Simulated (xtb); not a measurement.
**One shape, several levels: doublet GaSiH7O+**

Aim: a comparison of 3 runs (GFN2-xTB, GFN0-xTB, GFN1-xTB) of doublet GaSiH7O+. 

The calculation is run with xtb 6.7.1.

6 further runs of the same task are left out: 6 set aside as unsound or not needed.

## 1. Starting point

GaSiH7O+ has 10 atoms, charge +1, and is taken as a doublet. As SMILES of the parent species, `[SiH3][OH+][GaH3-]`. The shape is that of a PBE0-D4/def2-TZVP optimisation. That shape belongs to the parent species and isn't relaxed for this state.

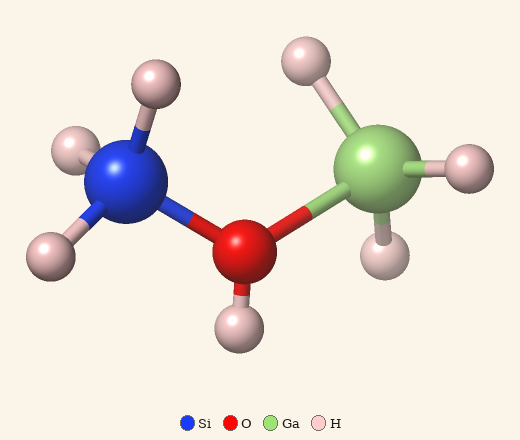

Viewed from a chosen angle; silicon blue, oxygen red, gallium green, hydrogen pink.

## 2. Energy and forces at GFN2-xTB (run 1)

detailed.inp reads:

```
$chrg 1
$spin 1
$end
```

input.xyz reads:

```xyz
10

Si    -0.484700     0.680100    -1.289300
O     -0.772200    -0.233700     0.097500
Ga     0.882100    -0.551000     1.475200
H     -1.767100     0.740000    -2.035000
H      0.556000     0.040700    -2.124900
H     -0.069600     2.013200    -0.814500
H     -1.323900    -1.014800     0.010100
H      0.306600     0.146600     2.760300
H      1.885600     0.253500     0.552600
H      0.870300    -2.125600     1.370900
```

Command:

```console
xtb --gfn 2 --grad --input detailed.inp --json -- input.xyz | tee out.txt
```

The log of the run:

```text
* xtb version 6.7.1
[...]
          :  # basis functions                  31          :
[...]
          :  # electrons                        19          :
[...]
          :  Hamiltonian                  GFN2-xTB          :
[...]
          :  net charge                          1          :
          :  unpaired electrons                  1          :
[...]
   *** convergence criteria satisfied after 26 iterations ***
[...]
         ::                     SUMMARY                     ::
         :::::::::::::::::::::::::::::::::::::::::::::::::::::
         :: total energy             -10.101043579494 Eh    ::
         :: gradient norm              0.033825557475 Eh/a0 ::
         :: HOMO-LUMO gap              5.761916974692 eV    ::
         ::.................................................::
         :: SCC energy               -10.160448098168 Eh    ::
         :: -> isotropic ES            0.135984086714 Eh    ::
         :: -> anisotropic ES         -0.004181134509 Eh    ::
         :: -> anisotropic XC         -0.001315398316 Eh    ::
         :: -> dispersion             -0.004111024361 Eh    ::
         :: repulsion energy           0.059404518673 Eh    ::
         :: add. restraining           0.000000000000 Eh    ::
         :: total charge               1.000000000025 e     ::
         :::::::::::::::::::::::::::::::::::::::::::::::::::::
[...]
        10        1.4761           -0.6044791             -16.4487 (HOMO)
        11                         -0.3927325             -10.6868 (LUMO)
[...]
          | TOTAL ENERGY              -10.101043579494 Eh   |
          | GRADIENT NORM               0.033825557475 Eh/α |
          | HOMO-LUMO GAP               5.761916974692 eV   |
           -------------------------------------------------
[...]
```

Standard error:

```text
normal termination of xtb
```

Run time: 0.087 s. Hardware: 1 thread of AMD EPYC, shared host.

## 3. Energy and forces at GFN0-xTB (run 2)

struc.xyz reads:

```xyz
10

Si    -0.484700     0.680100    -1.289300
O     -0.772200    -0.233700     0.097500
Ga     0.882100    -0.551000     1.475200
H     -1.767100     0.740000    -2.035000
H      0.556000     0.040700    -2.124900
H     -0.069600     2.013200    -0.814500
H     -1.323900    -1.014800     0.010100
H      0.306600     0.146600     2.760300
H      1.885600     0.253500     0.552600
H      0.870300    -2.125600     1.370900
```

Command:

```console
xtb --chrg 1 -u 1 --gfn 0 --grad --json -- struc.xyz > xtb.out 2> xtb.err
```

The log of the run:

```text
* xtb version 6.7.1
[...]
          :  # basis functions                  38          :
[...]
          :  # electrons                        19          :
[...]
 Zeroth order Hamiltonian       ...        0 min,  0.001 sec (  9.526%)
[...]
         ::                     SUMMARY                     ::
         :::::::::::::::::::::::::::::::::::::::::::::::::::::
         :: total energy              -8.564710047162 Eh    ::
         :: gradient norm              0.030536717342 Eh/a0 ::
         :: HOMO-LUMO gap              5.592736251178 eV    ::
         ::.................................................::
         :: H0 energy                 -9.874424166210 Eh    ::
         :: repulsion energy           0.063971129260 Eh    ::
         :: electrostat energy         1.247469271286 Eh    ::
         :: -> Gsolv                   0.000000000000 Eh    ::
         ::    -> Gsasa                0.000000000000 Eh    ::
         ::    -> Gshift               0.000000000000 Eh    ::
         :: dispersion energy         -0.001726281498 Eh    ::
         :: short-range corr.          0.000000000000 Eh    ::
         :: add. restraining           0.000000000000 Eh    ::
         :: total charge               1.000000000000 e     ::
         :::::::::::::::::::::::::::::::::::::::::::::::::::::
[...]
        10        1.0001           -0.4361469             -11.8682 (HOMO)
        11                         -0.2306176              -6.2754 (LUMO)
[...]
          | TOTAL ENERGY               -8.564710047162 Eh   |
          | GRADIENT NORM               0.030536717342 Eh/α |
          | HOMO-LUMO GAP               5.592736251178 eV   |
           -------------------------------------------------
[...]
```

Standard error:

```text
normal termination of xtb
```

It took 0.075 s on 1 thread of AMD EPYC, shared host.

## 4. Energy and gradient at GFN1-xTB (run 3)

xtb.inp reads:

```
$chrg 1
$spin 1
$end
```

in.coord reads:

```
$coord angs
    -0.4847000     0.6801000    -1.2893000  Si
    -0.7722000    -0.2337000     0.0975000  O
     0.8821000    -0.5510000     1.4752000  Ga
    -1.7671000     0.7400000    -2.0350000  H
     0.5560000     0.0407000    -2.1249000  H
    -0.0696000     2.0132000    -0.8145000  H
    -1.3239000    -1.0148000     0.0101000  H
     0.3066000     0.1466000     2.7603000  H
     1.8856000     0.2535000     0.5526000  H
     0.8703000    -2.1256000     1.3709000  H
$end
```

Command:

```console
xtb in.coord --gfn 1 --json -I xtb.inp --grad > run.log
```

The log of the run:

```text
* xtb version 6.7.1
[...]
          :  # basis functions                  38          :
[...]
          :  # electrons                        19          :
[...]
          :  Hamiltonian                  GFN1-xTB          :
[...]
          :  net charge                          1          :
          :  unpaired electrons                  1          :
[...]
   *** convergence criteria satisfied after 24 iterations ***
[...]
         ::                     SUMMARY                     ::
         :::::::::::::::::::::::::::::::::::::::::::::::::::::
         :: total energy             -11.218367557698 Eh    ::
         :: gradient norm              0.023001480827 Eh/a0 ::
         :: HOMO-LUMO gap              6.428419597818 eV    ::
         ::.................................................::
         :: SCC energy               -11.283361870898 Eh    ::
         :: -> electrostatic           0.110505737288 Eh    ::
         :: repulsion energy           0.067724865573 Eh    ::
         :: dispersion energy         -0.002730552373 Eh    ::
         :: halogen bond corr.         0.000000000000 Eh    ::
         :: add. restraining           0.000000000000 Eh    ::
         :: total charge               1.000000000000 e     ::
         :::::::::::::::::::::::::::::::::::::::::::::::::::::
[...]
        10        1.3918           -0.6240603             -16.9815 (HOMO)
        11                         -0.3878202             -10.5531 (LUMO)
[...]
          | TOTAL ENERGY              -11.218367557698 Eh   |
          | GRADIENT NORM               0.023001480827 Eh/α |
          | HOMO-LUMO GAP               6.428419597818 eV   |
           -------------------------------------------------
[...]
```

Standard error:

```text
normal termination of xtb
```

It took 0.096 s on 1 thread of AMD EPYC, shared host.

## 5. Overview of the runs

```csv
run,level,energy (Eh),HOMO energy (eV),LUMO energy (eV),dispersion energy (kJ/mol),wall time
1,GFN2-xTB,-10.101044,-16.45,-10.69,-10.79,0.087 s
2,GFN0-xTB,-8.564710,-11.87,-6.28,-4.53,0.075 s
3,GFN1-xTB,-11.218368,-16.98,-10.55,-7.17,0.096 s
```

## 6. Results

| quantity | value |
| --- | --- |
| run 3: total energy | -11.21837 Eh |
| run 3: HOMO energy (partly filled) | -16.98 eV |
| run 3: LUMO energy | -10.55 eV |
| run 3: dispersion energy | -7.17 kJ/mol |
| run 3: largest force on an atom | 0.758 eV/Å |

In words: Force-field and semi-empirical energies have zeros of their own, so their totals don't compare. All runs together took 0.26 s, the longest 0.096 s.
